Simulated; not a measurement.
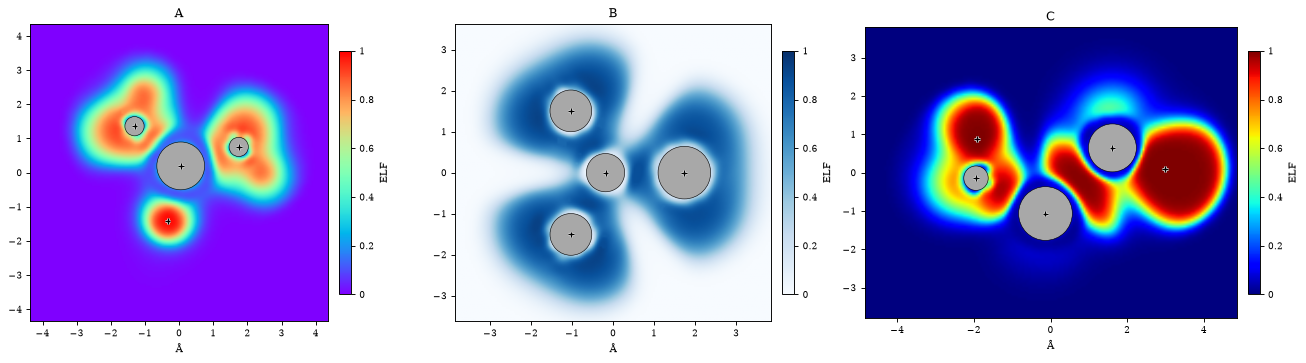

The electron localisation function of 3 systems, each on a plane through atoms (crosses mark nuclei in the plane; grey discs cover the cores).

All numbers below come from RKS PBE0-D4/def2-TZVPP.

System 1: CH7GaO2, the plane of atoms O3, Ga1 and H5. A transition-state structure; geometry: PBE0-D4/def2-TZVP.

```xyz
11

Ga   -0.4235   -0.5482    0.1028
C     0.6843    1.2637   -0.1731
O    -2.1193   -0.1874   -0.3138
O    -0.0101   -1.5139    1.5503
H     0.7514   -0.0160   -0.9527
H     0.5559   -1.0392   -1.2997
H     1.4669    1.5052   -0.9024
H    -0.1338    1.9676   -0.3370
H     1.1268    1.3913    0.8172
H    -2.7268   -0.8487    0.0239
H     0.8284   -1.9742    1.4844
```

System 2: AlF2H6NSi, the plane of atoms Al1, N2 and H5. The product side of a reaction path; geometry: PBE0-D4/def2-TZVP; a saddle point, not a minimum.

```yaml
atoms:
  - { symbol: Al, position_ang: [-0.4895, 0.2987, -0.7584] }
  - { symbol: N, position_ang: [1.5384, 0.4458, -0.7377] }
  - { symbol: F, position_ang: [-0.5951, -0.6475, -2.1297] }
  - { symbol: F, position_ang: [-0.7933, 1.9240, -0.9891] }
  - { symbol: H, position_ang: [2.0000, 0.1101, 0.1010] }
  - { symbol: Si, position_ang: [-1.2213, -0.6946, 1.3538] }
  - { symbol: H, position_ang: [1.8995, -0.0786, -1.5300] }
  - { symbol: H, position_ang: [1.7837, 1.4239, -0.8649] }
  - { symbol: H, position_ang: [-0.7953, 0.1226, 2.5314] }
  - { symbol: H, position_ang: [-2.6997, -0.8540, 1.4558] }
  - { symbol: H, position_ang: [-0.6275, -2.0502, 1.5678] }
```

System 3: BBrCl2···HF, the plane of atoms Br2, B1 and Cl3. The reactant side of a reaction path; geometry: PBE0-D4/def2-TZVP; a saddle point, not a minimum.

```xyz
6

B    -0.9370   -0.3572    0.0064
Br   -0.8700    1.4680   -0.5924
Cl   -0.7957   -1.6323   -1.1501
Cl   -1.1696   -0.6880    1.6856
H     1.6274    0.9565   -0.1268
F     2.1448    0.2531    0.1775
```

Question: Which map belongs to which system?

Answer: Panel A is system 1, CH7GaO2: the plane holds Ga, O and H. Ga–O (1.78 Å): the ELF peaks at about 0.85 in the valence shell of O, 0.6 Å from its nucleus, and is about 0.30 at the midpoint. Panel B is system 3, BBrCl2···HF: the plane holds B, Br and Cl. B–Cl (1.73 Å): the ELF peaks at about 0.90 between the atoms (a polar covalent bond). Panel C is system 2, AlF2H6NSi: the plane holds Al, N, H and Si. Al–N (2.03 Å): the ELF peaks at about 0.95 in the valence shell of N, 0.8 Å from its nucleus, and is about 0.75 at the midpoint.

Time and hardware: 3 timed runs behind this (PBE0-D4/def2-TZVPP; inputs of 6 to 11 atoms) took 1.8 to 3.5 s of wall time each, on 4 to 8 threads of Arm Neoverse N1 or Arm Neoverse V1. Launch command of the longest: `dft run in.yaml --threads 4 --pin off --events-out ev --progress --plain --max-ram 9574MiB`. The hosts were shared, so the times are rough. The program was a development build.
